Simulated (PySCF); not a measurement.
```xyz
6
charge 0, multiplicity 1
Si    0.0722   -0.5461   -1.1873
F    -0.3402    0.1722   -2.5389
F    -1.2611   -0.6323   -0.3344
H     0.5572   -1.9046   -1.4797
Se    1.6677    0.6038   -0.1002
H     0.8169    1.8014   -0.0368
```

Work out the structure from the coordinates.

It has 6 atoms: 2 fluorine, 2 hydrogen, 1 selenium and 1 silicon (F₂H₂SeSi). This geometry has Cs symmetry. Coordination: 1 Si tetrahedral; 1 Se bent.

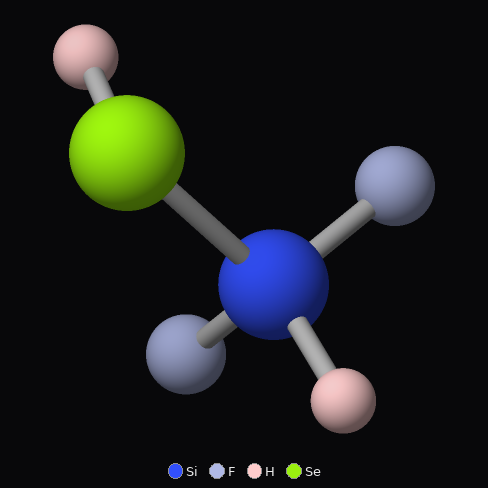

The picture comes from a calculation with PySCF.
